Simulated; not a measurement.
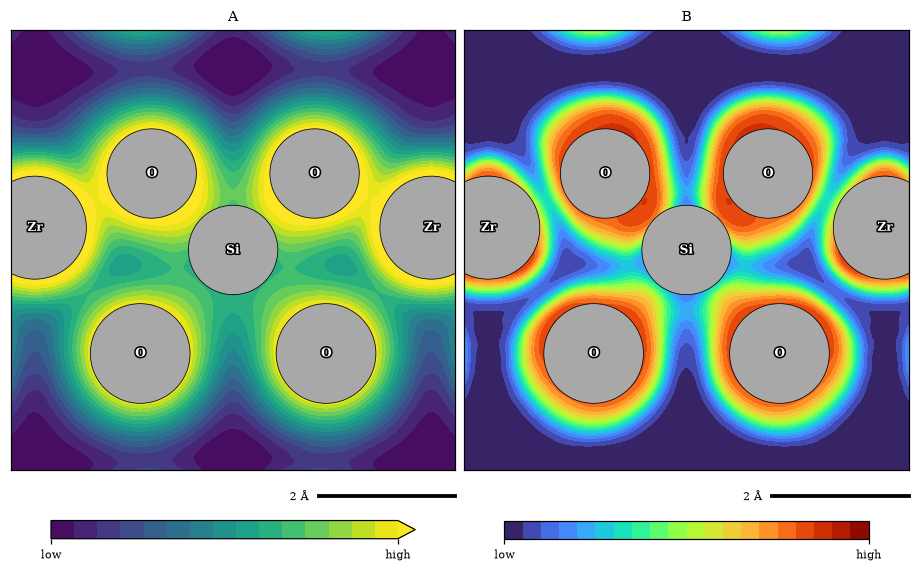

ZrSi$_{3}$O$_{8}$: 2 fields on the (100) plane of the conventional cell, with unlabelled colour scales. Grey discs cover the atomic cores.

Space group Pmm2; a cell that goes back to a database of computed crystals (as listed there, or changed since), not necessarily the ambient phase; started from the tetragonal host prototype, which need not be the ambient phase; not relaxed (largest force 0.4 eV/Å); computed pressure about 7 GPa in this cell.

The calculation used DFT, PBE, plane waves, PAW.

```cif
data_structure
_symmetry_space_group_name_H-M 'P 1'
_symmetry_Int_Tables_number 1
_cell_length_a 3.4697
_cell_length_b 5.8137
_cell_length_c 5.7463
_cell_angle_alpha 90.000
_cell_angle_beta 90.000
_cell_angle_gamma 90.000
_cell_volume 115.91
loop_
_atom_site_label
_atom_site_type_symbol
_atom_site_fract_x
_atom_site_fract_y
_atom_site_fract_z
_atom_site_occupancy
Si1 Si 0.00000 0.75257 0.05812 1
Si2 Si 0.50000 0.00000 0.42110 1
O1 O 0.50000 0.79459 0.61618 1
O2 O 0.50000 0.76566 0.15695 1
O3 O 0.00000 0.00000 0.33702 1
O4 O 0.00000 0.00000 0.91436 1
Si3 Si 0.00000 0.24743 0.05812 1
Zr1 Zr 0.50000 0.50000 0.47800 1
O5 O 0.50000 0.20541 0.61618 1
O6 O 0.50000 0.23434 0.15695 1
O7 O 0.00000 0.50000 0.29639 1
O8 O 0.00000 0.50000 0.89065 1
```

### Which field does each panel show? The fields are: electron localisation function and valence pseudo-density.

Panel A: valence pseudo-density. Panel B: electron localisation function. From the grid: Si–O (1.64 Å): ρ is about 1.2 e/Å³ halfway; the ELF peaks at about 0.85 between the atoms. Zr–O (1.89 Å): ρ is about 1.2 e/Å³ halfway; the ELF peaks at about 0.80 in the valence shell of O, 0.5 Å from its nucleus, and drops to about 0.30 between the two atoms.

Time and hardware: the PBE band structure behind this (12 atoms in its input) took 10 s of wall time on one NVIDIA H100 GPU, with 2 threads of AMD EPYC 7R13 (Zen 3). The machine was shared, so the time is rough. The program was a development build.
